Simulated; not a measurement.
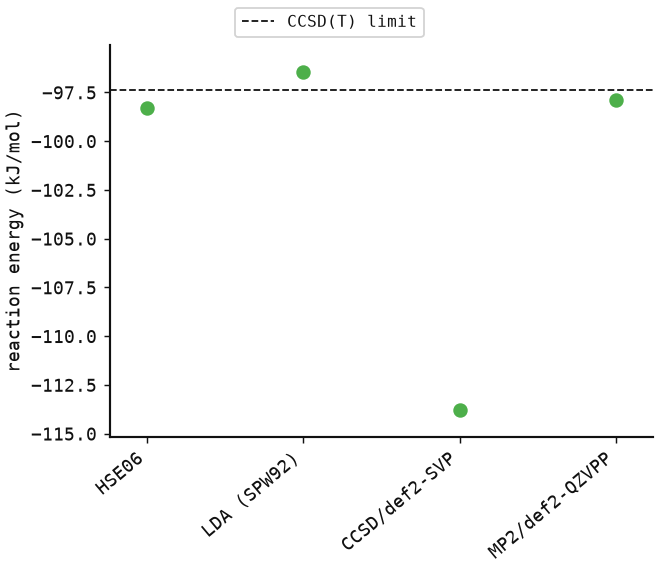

Electronic reaction energy of CH₇ClOSi₂ (O[SiH2][SiH2]CCl) → CH₇ClOSi₂ (CO[SiH]([SiH3])Cl) (SMILES in brackets) at several levels (functionals in def2-TZVPP unless a basis is named), isolated molecules at PBE0-D4 triple-zeta geometries, minima by their frequencies, no zero-point or thermal terms. The line is frozen-core CCSD(T) at the basis limit (MP2 extrapolated from triple and quadruple zeta, plus CCSD(T) less MP2 in a smaller set). The distance of CCSD/def2-SVP and MP2/def2-QZVPP to the limit includes basis error.

> What do zero-point energy and temperature add?

Zero-point change 3.7 kJ/mol; at 298.15 K and 1 bar the CCSD(T) limit plus thermal terms gives an enthalpy of reaction of −93.5 and a free energy of −92.2 kJ/mol (harmonic PBE0-D4 modes, ideal gas).

> Give the values.

```csv
level,kJ/mol,less CCSD(T) limit
HSE06,−98.3,−0.9
LDA (SPW92),−96.5,0.9
CCSD/def2-SVP,−113.8,−16.4
MP2/def2-QZVPP,−97.9,−0.5
CCSD(T) limit,−97.4,0.0
```

Caveats: one conformer of each flexible molecule.
